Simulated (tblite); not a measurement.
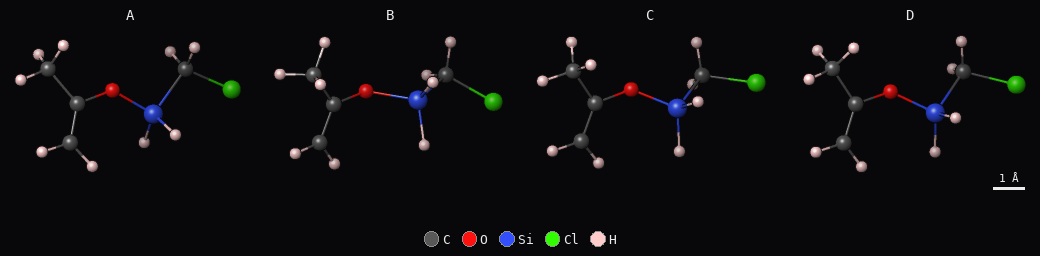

4 geometries from one relaxation of C$_{4}$H$_{9}$ClOSi, in shuffled order. Style: ball-and-stick. Shown from a free direction.

Theory: tblite 0.8.0, GFN2-xTB geometry optimisation, gas phase. 

Q: Order the frames from highest to lowest energy.

A: B, C, D, A. They are steps 0, 83, 135, 186, at +57.7 kJ/mol, +6.24 kJ/mol, +3.99 kJ/mol relative to the last. Over 186 geometry steps the energy falls by 57.7 kJ/mol. The largest move after the best rigid fit is that of an H atom, 1.79 Å. Largest moves by element: H 1.79 Å, C 0.66 Å, Si 0.62 Å, O 0.51 Å, Cl 0.42 Å. Some distances before and after: O–Si 1.740 → 1.621 Å, C–H 1.121 → 1.085 Å, C–O 1.390 → 1.359 Å, C–H 1.055 → 1.073 Å. Bond angles that change, for instance: C–O–Si 124.6° → 132.8°, C–C–O 120.2° → 112.1°, C–C–C 116.8° → 124.5°. Groups turn about C–O by about 80°, C–C by about 55°, C–Si by about 25°.

Time and hardware: the GFN2-xTB geometry optimisation behind this (16 atoms in its input) took 1.4 s (wall time) on one thread of Arm Neoverse V1, with a peak memory of 0.18 GiB. The host was shared, so the time is rough.
